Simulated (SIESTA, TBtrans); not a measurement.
**Transport through 1 layer of Ni in Cu(111), on the host's in-plane sites (relaxed at zero bias, lead layers held)**

A study of how the conductance of 1 layer of Ni in Cu(111), on the host's in-plane sites (relaxed at zero bias, lead layers held) changes with the level of theory. The current runs along the third cell vector; the first and last atoms are layers of the leads.

Method: PBE, numerical atomic orbitals (DZP), PseudoDojo norm-conserving files converted to PSML; other levels are named step by step, in the first sound run; inputs show where later runs differ, in SIESTA 5.4.2 and TBtrans 5.4.2.

In doubt: a PseudoDojo file used here is known to give poor structures and forces, which bears on pressures, cells, forces and phonons.

**1. The structure**

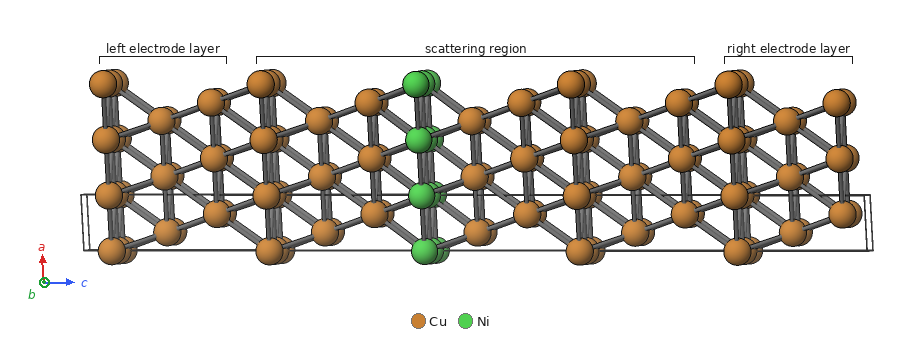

Start, viewed from the side, with the c axis across the page; copper orange, nickel green. 3×2×1 cells are drawn. Some periodic images of atoms are drawn too.

The cell holds 15 atoms: 14 Cu and 1 Ni. Its edges and angles: a = 2.574 Å, b = 2.574 Å, c = 31.322 Å, α = 90.0°, β = 90.0°, γ = 60.0°. Regions: left electrode layer, 3 atoms (3 Cu); scattering region, 9 atoms (8 Cu and 1 Ni); right electrode layer, 3 atoms (3 Cu). The structure's axis is c.

**2. Relaxing the channel**

The cell was put together by a script, and a conductance hangs on how the channel binds, so the channel relaxes first, in a cell of fixed length. The input lists the atoms that are held; the electrode layers are among them, since they must match the electrode run.

File RELAX.fdf:

```
SystemLabel RELAX
NumberOfAtoms 15
NumberOfSpecies 2
%block ChemicalSpeciesLabel
  1 29 Cu
  2 28 Ni
%endblock ChemicalSpeciesLabel
LatticeConstant 1.0 Ang
%block LatticeVectors
  2.573869 0.000000 0.000000
  1.286934 2.229036 0.000000
  0.000000 0.000000 31.322255
%endblock LatticeVectors
AtomicCoordinatesFormat Ang
%block AtomicCoordinatesAndAtomicSpecies
  0.000000 0.000000 1.050777 1
  1.286934 0.743012 3.152332 1
  2.573869 1.486024 5.253887 1
  0.000000 0.000000 7.355442 1
  1.286934 0.743012 9.456997 1
  2.573869 1.486024 11.558552 1
  0.000000 0.000000 13.559573 2
  1.286934 0.743012 15.560593 1
  2.573869 1.486024 17.662148 1
  0.000000 0.000000 19.763703 1
  1.286934 0.743012 21.865258 1
  2.573869 1.486024 23.966813 1
  0.000000 0.000000 26.068368 1
  1.286934 0.743012 28.169923 1
  2.573869 1.486024 30.271478 1
%endblock AtomicCoordinatesAndAtomicSpecies
%block DM.InitSpin
  7 0.70
%endblock DM.InitSpin
XC.Functional GGA
XC.Authors PBE
PAO.BasisSize DZP
PAO.EnergyShift 0.01 Ry
PAO.SplitNorm 0.15
Mesh.Cutoff 200 Ry
ElectronicTemperature 1200 K
Spin polarized
MaxSCFIterations 100
SCF.MustConverge false
SCF.DM.Tolerance 0.001
SCF.H.Tolerance 0.01 eV
SCF.Mixer.Method Pulay
SCF.Mixer.Weight 0.1
SCF.Mixer.History 8
WriteMullikenPop 1
%block kgrid.MonkhorstPack
  4 0 0 0.0
  0 4 0 0.0
  0 0 1 0.0
%endblock kgrid.MonkhorstPack
Diag.ParallelOverK true
MD.TypeOfRun Broyden
MD.Steps 14
MD.MaxForceTol 0.1 eV/Ang
MD.MaxDispl 0.15 Ang
Geometry.Must.Converge false
WriteForces true
WriteMDXmol true
%block Geometry.Constraints
  atom [1 -- 3]
  atom [13 -- 15]
%endblock Geometry.Constraints
```

The run is started by

```console
OMP_NUM_THREADS=1 mpirun -n 4 siesta RELAX.fdf > relax.out
```

Log:

```text
[set-up: chosen lines alone; mixer, timer, moment and ruler lines and repeats of a warning are left out throughout]
                           *  WELCOME TO SIESTA  *
reinit: Reading from file RELAX.fdf
reinit: System Label: RELAX
Semicore shell(s) with  8 electrons included in the valence for Cu
Semicore shell(s) with  8 electrons included in the valence for Ni
%block PAO.Basis                 # Define Basis set
# WARNING: This information might be incomplete!
Cu                    5                    # Species label, number of l-shells
 n=3   0   1                         # n, l, Nzeta
   2.152
   1.000
 n=4   0   2                         # n, l, Nzeta
   6.292      4.520
   1.000      1.000
 n=3   1   1                         # n, l, Nzeta
   2.384
   1.000
 n=4   1   1                         # n, l, Nzeta
   6.292
   1.000
 n=3   2   2                         # n, l, Nzeta
   4.057      2.474
   1.000      1.000
Ni                    5                    # Species label, number of l-shells
 n=3   0   1                         # n, l, Nzeta
   2.208
   1.000
 n=4   0   2                         # n, l, Nzeta
   6.167      4.453
   1.000      1.000
 n=3   1   1                         # n, l, Nzeta
   2.442
   1.000
 n=4   1   1                         # n, l, Nzeta
   6.167
   1.000
 n=3   2   2                         # n, l, Nzeta
   3.774      2.322
   1.000      1.000
%endblock PAO.Basis
siesta: System type = bulk
initatomlists: Number of atoms, orbitals, and projectors:     15   285   270
redata: Spin configuration                          = collinear
redata: Mesh Cutoff                                 =   200.0000 Ry
redata: Max. number of SCF Iter                     =      100
Total number of electrons:   284.000000
siesta: k-grid: Number of k-points = 11
  [ 1 -- 3 ]
  [ 13 -- 15 ]
                        Begin Broyden opt. move =      0
Attempting to read DM from file... Failed...
InitMesh: MESH = 20 x 20 x 270 = 108000
InitMesh: Mesh cutoff (required, used) =   200.000   205.364 Ry
[...]
iscf     Eharris(eV)        E_KS(eV)     FreeEng(eV)     dDmax    Ef(eV) dHmax(eV)
   scf:    1   -75423.699482   -76339.620761   -76340.306825  1.271029  3.674929186.884738
   scf:    2   106357.788977   -17685.184283   -17685.393330  9.614933  8.054281**********
   scf:    3   -81925.988356   -76150.532968   -76150.972750 10.031613  2.221681268.680373
   scf:    4   -75821.491472   -76563.413450   -76563.919183  0.682413  1.635847 89.615570
   scf:    5   -76602.945737   -76671.120038   -76671.510627  0.160248  1.009716 68.409110
   scf:    6   -76036.963011   -76516.400534   -76516.670170  0.200208  0.198831154.726562
   scf:    7   -76617.651473   -76730.130684   -76730.435900  0.297120 -0.426077 89.545995
   scf:    8   -76783.223123   -76777.903575   -76778.153671  0.200732 -0.887928 10.877401
   scf:    9   -76775.196903   -76777.714115   -76777.966441  0.020127 -0.955451 16.927148
   scf:   10   -76779.747603   -76779.082924   -76779.331853  0.016407 -0.982708 11.535069
   scf:   11   -76779.894361   -76779.551553   -76779.800199  0.006926 -0.994282  7.006044
   scf:   12   -76779.919459   -76779.784353   -76780.036196  0.007789 -1.015669  3.405086
[... 89 or more further cycles, with the geometry moves between them ...]
   scf:    9   -76780.586094   -76779.292269   -76779.558560  0.015301 -1.142057  9.899137
   scf:   10   -76778.917559   -76779.731671   -76779.997711  0.021416 -1.123990  4.915541
   scf:   11   -76779.495000   -76779.804655   -76780.071277  0.013727 -1.133078  3.419406
   scf:   12   -76779.761132   -76779.852904   -76780.119603  0.008792 -1.126514  1.650653
   scf:   13   -76779.826622   -76779.861144   -76780.128047  0.005015 -1.128821  1.132809
   scf:   14   -76779.869926   -76779.866446   -76780.133338  0.000953 -1.128252  0.571898
   scf:   15   -76779.868401   -76779.868195   -76780.135109  0.000851 -1.127324  0.047132
   scf:   16   -76779.868121   -76779.868168   -76780.135137  0.000399 -1.126859  0.011986
   scf:   17   -76779.868130   -76779.868151   -76780.135139  0.000118 -1.126854  0.019247
   scf:   18   -76779.868143   -76779.868148   -76780.135140  0.000035 -1.126906  0.014746
   scf:   19   -76779.868126   -76779.868137   -76780.135142  0.000049 -1.126878  0.011122
   scf:   20   -76779.868134   -76779.868136   -76780.135142  0.000010 -1.126875  0.008008
SCF Convergence by DM+H criterion
max |DM_out - DM_in|         :     0.0000100570
max |H_out - H_in|      (eV) :     0.0080077087
SCF cycle converged after 20 iterations
[...]
siesta: E_KS(eV) =           -76779.8681
[...]
Max    0.058843    constrained
[...]
outcoor: Relaxed atomic coordinates (Ang):
[...]
siesta: Final energy (eV):
siesta:  Band Struct. =  -10451.256822
siesta:       Kinetic =   35266.787902
siesta:       Hartree =   22984.961110
siesta:         Edftu =       0.000000
siesta:       Eso     =       0.000000
siesta:    Ext. field =       0.000000
siesta:         Exch. =   -8984.687176
siesta:         Corr. =    -477.602358
siesta:     Bulk bias =       0.000000
siesta:   Exch.-corr. =   -9462.289534
siesta:  Ion-electron =  -81902.178718
siesta:       Ion-ion =  -43667.148896
siesta:       Ekinion =       0.000000
siesta: D3 dispersion =       0.000000
siesta:         Total =  -76779.868136
siesta:         Fermi =      -1.126875
[...]
WARNING: BASIS_ENTHALPY and BASIS_HARRIS_ENTHALPY files are deprecated. They will be removed in future releases.
[...]
Mulliken Atomic Populations:
Atom #   charge [q] valence [e]      Sz [e]  Species
     1    -0.000387   19.000387    0.000038  Cu
     2     0.000595   18.999405    0.000108  Cu
     3     0.000654   18.999346   -0.000057  Cu
     4     0.001237   18.998763    0.000123  Cu
     5     0.003246   18.996754    0.000512  Cu
     6    -0.119256   19.119256   -0.001718  Cu
     7     0.227080   17.772920    0.027884  Ni
     8    -0.118192   19.118192   -0.001726  Cu
     9     0.003436   18.996564    0.000506  Cu
    10     0.000864   18.999136    0.000123  Cu
    11    -0.000175   19.000175   -0.000056  Cu
    12     0.000629   18.999371    0.000108  Cu
    13     0.000681   18.999319    0.000038  Cu
    14    -0.000520   19.000520    0.000063  Cu
    15     0.000108   18.999892    0.000063  Cu
-------------------------------------------
 Total     0.000000                0.026007
[...]
Job completed
Job completed
```

Run time: 3.4 min. Hardware: 4 MPI ranks of Intel Xeon at 2.70GHz, shared host; peak memory 0.86 GiB.

Step by step:

| step | energy less that of the first step (eV) |
| --- | --- |
| 1 | 0.0000 |
| 2 | -0.0030 |
| 3 | -0.0149 |
| 4 | -0.0152 |

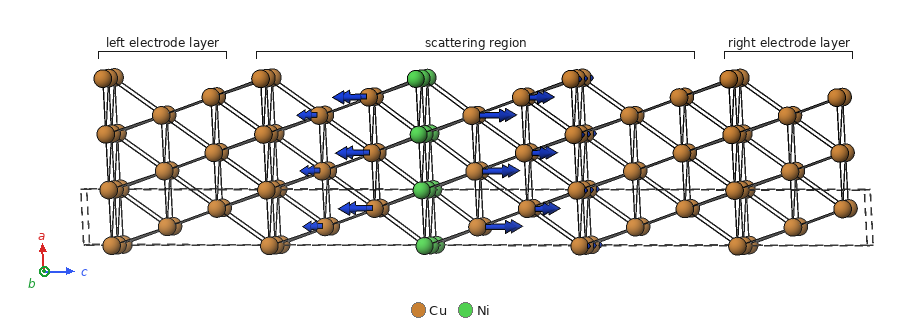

Displacements in the relaxation, exaggerated; the longest in the cell stands for 0.06 Å. 3×2×1 cells are drawn. Some periodic images of atoms are drawn too.

The atoms that moved most (Å):

```
atom      dx     dy      dz  length
 Cu8   0.001  0.000   0.060   0.060
 Cu6  -0.001  0.000  -0.054   0.054
 Cu9  -0.001  0.000   0.038   0.038
 Cu5   0.001  0.000  -0.028   0.028
Cu10   0.000  0.000   0.007   0.007
```

Final coordinates:

```cif
data_structure
_symmetry_space_group_name_H-M 'P 1'
_symmetry_Int_Tables_number 1
_cell_length_a 2.5739
_cell_length_b 2.5739
_cell_length_c 31.3223
_cell_angle_alpha 90.000
_cell_angle_beta 90.000
_cell_angle_gamma 60.000
_cell_volume 179.70
loop_
_atom_site_label
_atom_site_type_symbol
_atom_site_fract_x
_atom_site_fract_y
_atom_site_fract_z
_atom_site_occupancy
Cu1 Cu 0.00000 0.00000 0.03355 1
Cu2 Cu 0.33333 0.33333 0.10064 1
Cu3 Cu 0.66667 0.66667 0.16774 1
Cu4 Cu 0.00001 0.00001 0.23487 1
Cu5 Cu 0.33351 0.33351 0.30104 1
Cu6 Cu 0.66651 0.66651 0.36730 1
Ni7 Ni 0.00000 0.00000 0.43296 1
Cu8 Cu 0.33350 0.33350 0.49869 1
Cu9 Cu 0.66650 0.66650 0.56508 1
Cu10 Cu 0.00000 0.00000 0.63121 1
Cu11 Cu 0.33352 0.33352 0.69811 1
Cu12 Cu 0.66649 0.66649 0.76510 1
Cu13 Cu 0.00000 0.00000 0.83226 1
Cu14 Cu 0.33333 0.33333 0.89936 1
Cu15 Cu 0.66667 0.66667 0.96645 1
```

This step gave:

```yaml
free_energy: -76780.1351 eV
fermi_energy: -1.127 eV
orbitals: 285
largest_force_component_on_a_free_atom: 0.05884 eV/Å
geometry_steps: 5
```

Mulliken moment by atom:

| atom | Mulliken moment (μB) |
| --- | --- |
| Cu1 | 0.0000 |
| Cu2 | 0.0000 |
| Cu3 | 0.0000 |
| Cu4 | 0.0000 |
| Cu5 | 0.0010 |
| Cu6 | -0.0010 |
| Ni7 | 0.0270 |
| Cu8 | -0.0020 |
| Cu9 | 0.0010 |
| Cu10 | 0.0000 |
| Cu11 | 0.0000 |
| Cu12 | 0.0000 |
| Cu13 | 0.0000 |
| Cu14 | 0.0000 |
| Cu15 | 0.0000 |

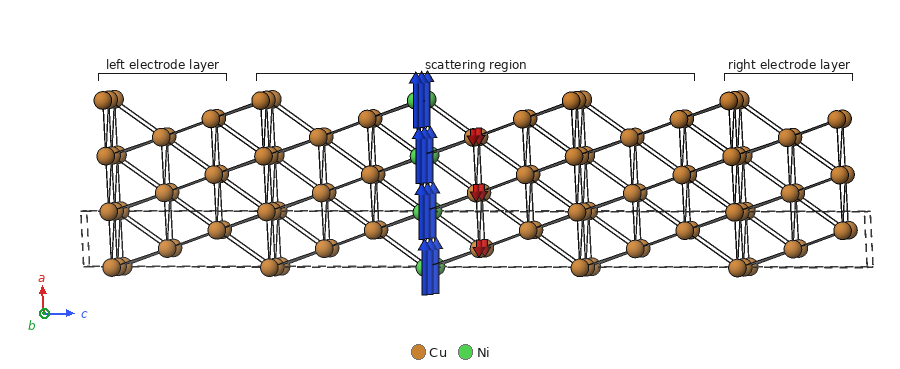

Mulliken moment as arrows, the longest 0.027 μB. Up and down stand for the sign. Arrows give size and sign along the axis of quantisation, drawn up and down the page. Each arrow also spans its atom, so small moments look longer than they are. The two directions have two colours. 3×2×1 cells are drawn. Some periodic images of atoms are drawn too.

The path lists 4 of the run's 5 geometries; the energy of the last one is missing from the table. From the first geometry to the last the energy changes by -0.0182 eV.

**3. One principal layer of the lead**

This step: PBE, numerical atomic orbitals (DZP), PseudoDojo norm-conserving files converted to PSML; periodic bulk run (SIESTA 5.4.2).

System of this step: principal layer of the lead. The cell holds 3 atoms: 3 Cu. Its edges and angles: a = 2.574 Å, b = 2.574 Å, c = 6.305 Å, α = 90.0°, β = 90.0°, γ = 60.0°. The structure's axis is c.

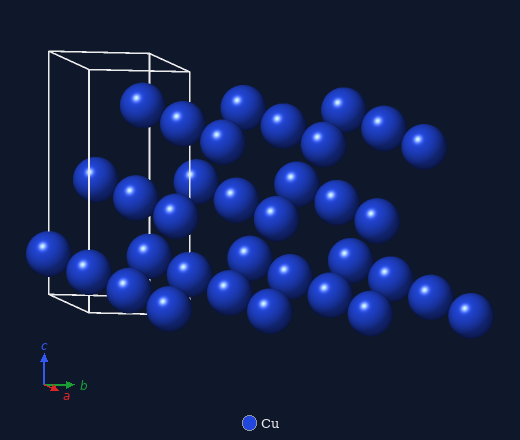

The cell of this step (copper blue). 3×3×1 cells are drawn. Some periodic images of atoms are drawn too.

First the electrode alone: a periodic run of one principal layer, saved for the self-energies. Its Fermi level is the reference for all that follows.

File ELEC.fdf:

```
SystemLabel ELEC
NumberOfAtoms 3
NumberOfSpecies 2
%block ChemicalSpeciesLabel
  1 29 Cu
  2 28 Ni
%endblock ChemicalSpeciesLabel
LatticeConstant 1.0 Ang
%block LatticeVectors
  2.573869 0.000000 0.000000
  1.286934 2.229036 0.000000
  0.000000 0.000000 6.304665
%endblock LatticeVectors
AtomicCoordinatesFormat Ang
%block AtomicCoordinatesAndAtomicSpecies
  0.000000 0.000000 1.050777 1
  1.286934 0.743012 3.152332 1
  2.573869 1.486024 5.253887 1
%endblock AtomicCoordinatesAndAtomicSpecies
%block DM.InitSpin
%endblock DM.InitSpin
XC.Functional GGA
XC.Authors PBE
PAO.BasisSize DZP
PAO.EnergyShift 0.01 Ry
PAO.SplitNorm 0.15
Mesh.Cutoff 300 Ry
ElectronicTemperature 300 K
Spin polarized
MaxSCFIterations 200
SCF.MustConverge true
SCF.DM.Tolerance 0.0001
SCF.H.Tolerance 0.001 eV
SCF.Mixer.Method Pulay
SCF.Mixer.Weight 0.05
SCF.Mixer.History 10
WriteMullikenPop 1
%block kgrid.MonkhorstPack
  10 0 0 0.0
  0 10 0 0.0
  0 0 16 0.0
%endblock kgrid.MonkhorstPack
Diag.ParallelOverK true
TS.HS.Save true
TS.DE.Save true
```

The run is started by

```console
OMP_NUM_THREADS=1 mpirun -n 4 siesta ELEC.fdf > periodic.lead.out
```

Log:

```text
[set-up: chosen lines alone; mixer, timer, moment and ruler lines and repeats of a warning are left out throughout]
                           *  WELCOME TO SIESTA  *
reinit: Reading from file ELEC.fdf
*** WARNING:  FDF module: fdf_read: block DM.InitSpin is empty...
reinit: System Label: ELEC
Semicore shell(s) with  8 electrons included in the valence for Cu
Semicore shell(s) with  8 electrons included in the valence for Ni
%block PAO.Basis                 # Define Basis set
# WARNING: This information might be incomplete!
Cu                    5                    # Species label, number of l-shells
 n=3   0   1                         # n, l, Nzeta
   2.152
   1.000
 n=4   0   2                         # n, l, Nzeta
   6.292      4.520
   1.000      1.000
 n=3   1   1                         # n, l, Nzeta
   2.384
   1.000
 n=4   1   1                         # n, l, Nzeta
   6.292
   1.000
 n=3   2   2                         # n, l, Nzeta
   4.057      2.474
   1.000      1.000
Ni                    5                    # Species label, number of l-shells
 n=3   0   1                         # n, l, Nzeta
   2.208
   1.000
 n=4   0   2                         # n, l, Nzeta
   6.167      4.453
   1.000      1.000
 n=3   1   1                         # n, l, Nzeta
   2.442
   1.000
 n=4   1   1                         # n, l, Nzeta
   6.167
   1.000
 n=3   2   2                         # n, l, Nzeta
   3.774      2.322
   1.000      1.000
%endblock PAO.Basis
siesta: System type = bulk
initatomlists: Number of atoms, orbitals, and projectors:      3    57    54
redata: Spin configuration                          = collinear
redata: Mesh Cutoff                                 =   300.0000 Ry
redata: Max. number of SCF Iter                     =      200
Total number of electrons:    57.000000
siesta: k-grid: Number of k-points = 860
Attempting to read DM from file... Failed...
InitMesh: MESH = 24 x 24 x 72 = 41472
InitMesh: Mesh cutoff (required, used) =   300.000   320.398 Ry
[...]
iscf     Eharris(eV)        E_KS(eV)     FreeEng(eV)     dDmax    Ef(eV) dHmax(eV)
   scf:    1   -15344.131937   -15433.377579   -15433.385289  0.926016  3.752233 26.736284
   scf:    2   -15457.492675   -15445.823510   -15445.830769  0.179267  2.918923 22.424273
   scf:    3   -15483.107431   -15474.978180   -15474.980257  0.620918 -0.849146  0.224823
   scf:    4   -15474.995008   -15474.990156   -15474.992374  0.011555 -0.817094  0.262112
   scf:    5   -15474.980132   -15474.987189   -15474.989606  0.035283 -0.986134  0.273293
   scf:    6   -15474.995264   -15474.992287   -15474.994626  0.008170 -0.992355  0.074581
   scf:    7   -15474.987157   -15474.990872   -15474.993134  0.004071 -1.040005  0.177979
   scf:    8   -15474.993247   -15474.992579   -15474.994893  0.002868 -1.014231  0.011071
mix: Pulay -- inversion failed, > SVD [rank/size] 4 / 7
   scf:    9   -15474.992582   -15474.992583   -15474.994900  0.000434 -1.014512  0.002954
   scf:   10   -15474.992582   -15474.992583   -15474.994900  0.000012 -1.014362  0.002208
   scf:   11   -15474.992583   -15474.992583   -15474.994900  0.000012 -1.014256  0.002043
   scf:   12   -15474.992583   -15474.992583   -15474.994900  0.000155 -1.012719  0.000623
   scf:   13   -15474.992583   -15474.992584   -15474.994899  0.000139 -1.013174  0.003967
   scf:   14   -15474.992582   -15474.992583   -15474.994900  0.000084 -1.012782  0.000613
SCF Convergence by DM+H criterion
max |DM_out - DM_in|         :     0.0000837440
max |H_out - H_in|      (eV) :     0.0006125239
SCF cycle converged after 14 iterations
[...]
siesta: E_KS(eV) =           -15474.9926
[...]
Max    0.000018    constrained
[...]
siesta: Final energy (eV):
siesta:  Band Struct. =   -2094.278772
siesta:       Kinetic =    7095.399719
siesta:       Hartree =    4651.621740
siesta:         Edftu =       0.000000
siesta:       Eso     =       0.000000
siesta:    Ext. field =       0.000000
siesta:         Exch. =   -1806.922400
siesta:         Corr. =     -95.827508
siesta:     Bulk bias =       0.000000
siesta:   Exch.-corr. =   -1902.749908
siesta:  Ion-electron =  -16525.359789
siesta:       Ion-ion =   -8793.904346
siesta:       Ekinion =       0.000000
siesta: D3 dispersion =       0.000000
siesta:         Total =  -15474.992583
siesta:         Fermi =      -1.012782
[...]
WARNING: BASIS_ENTHALPY and BASIS_HARRIS_ENTHALPY files are deprecated. They will be removed in future releases.
[...]
Mulliken Atomic Populations:
Atom #   charge [q] valence [e]      Sz [e]  Species
     1    -0.000000   19.000000    0.000000  Cu
     2     0.000000   19.000000    0.000000  Cu
     3    -0.000000   19.000000    0.000000  Cu
-------------------------------------------
 Total    -0.000000                0.000000
[...]
Job completed
Job completed
```

It took 45 s on 4 MPI ranks; peak memory 0.73 GiB.

Numbers from this step:

- free energy: -15474.9949 eV
- Fermi energy: -1.013 eV
- orbitals: 57
- largest coupling past the next principal layer: 0 eV

The Mulliken moment vanishes on all atoms.

SIESTA lists orbital radii in bohr. The longest on the lead's atoms, 6.29 bohr, is 3.33 Å, so two such orbitals overlap up to 6.66 Å; the nearest atoms of layers two apart are 8.54 Å apart. The projectors of the pseudopotentials let the Hamiltonian reach a little farther than the overlap.

The open system couples each principal layer to its neighbours alone. The stored Hamiltonian has no element past the next layer.

(Part 1 of 3 ends here.)

[Logs are printed without paths, hosts, clocks, repeated set-up lines and the standing remarks that a program may print on its own settings, such as how far it seeks lower states.]

[Hosts, paths, dates, database ids (printed as entryN), source tags and the programs' standing remarks are cut or masked in the printed files.]

[The hand estimate by Mott's formula is printed only where it lies within 25 % of the full integral.]
